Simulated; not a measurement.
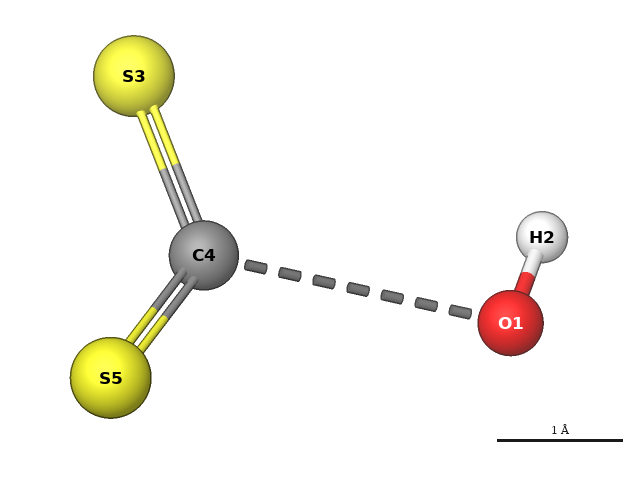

Two molecules or ions; the broken line marks their closest contact (measured against van der Waals radii). State: charge −1, singlet. Geometry: a pair of rigid molecules at a changed separation. Program: an electronic-structure code.

### Which two species are they?

HO and CS2 (`S=C=S.[OH-]`).

### How long is the contact?

O1···C4 is 2.71 Å.

Give the counterpoise-corrected interaction energy (kcal/mol, monomers kept as in the pair) with RHF-CCSD(T) (frozen core)/def2-TZVPPD; r2SCAN-D4/def2-TZVPPD.

```tsv
level	interaction energy (kcal/mol)
RHF-CCSD(T) (frozen core)/def2-TZVPPD	−24.8
r2SCAN-D4/def2-TZVPPD	−35.7
```

Time and hardware: 6 timed runs behind this (inputs of 2 to 5 atoms) took 2.9 to 80 s of wall time each (median 12 s), on 2 threads of Arm Neoverse V1. The hosts were shared with other jobs. The program was a development build.
